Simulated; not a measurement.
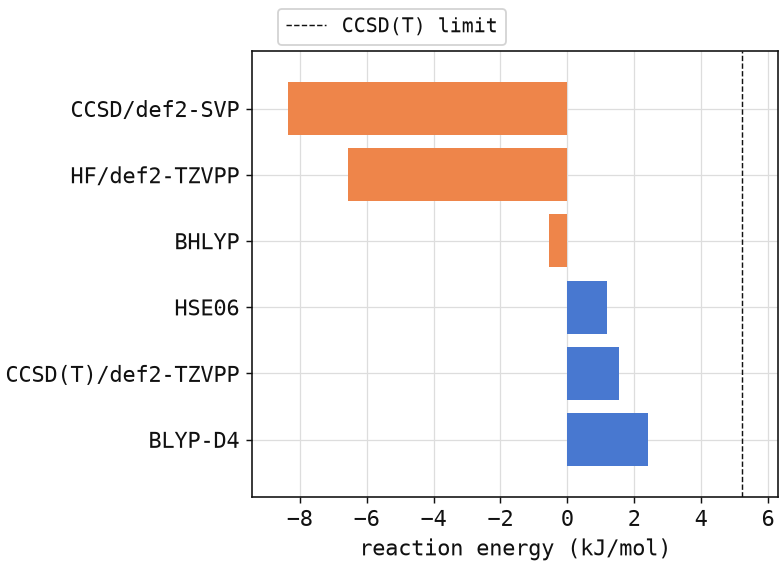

Electronic reaction energy of SiHBrF₂ (F[SiH](F)Br) + GaGeH₄Cl ([Cl][GaH][GeH3]) → GeSiH₄F₂ (F[SiH](F)[GeH3]) + GaHBrCl ([Cl][GaH][Br]) (SMILES in brackets) at several levels (functionals in def2-TZVPP unless a basis is named), isolated molecules at PBE0-D4 triple-zeta geometries, minima by their frequencies, no zero-point or thermal terms. The line is frozen-core CCSD(T) at the basis limit (MP2 extrapolated from triple and quadruple zeta, plus CCSD(T) less MP2 in a smaller set). No dispersion term is added to BHLYP and HSE06. The distance of CCSD/def2-SVP and CCSD(T)/def2-TZVPP to the limit includes basis error.

What range do the values span, the line included?

Answer. From −8.3 kJ/mol (CCSD/def2-SVP) to 5.2 kJ/mol (CCSD(T) limit).

Give the values.

Answer.
```tsv
level	kJ/mol	less CCSD(T) limit
CCSD/def2-SVP	−8.3	−13.6
HF/def2-TZVPP	−6.5	−11.8
BHLYP	−0.6	−5.8
HSE06	1.2	−4.0
CCSD(T)/def2-TZVPP	1.6	−3.7
BLYP-D4	2.4	−2.8
CCSD(T) limit	5.2	0.0
```

Caveats: no scalar relativity up to krypton; outer-core shells are correlated without core-valence functions, which makes the correlated values less sure.
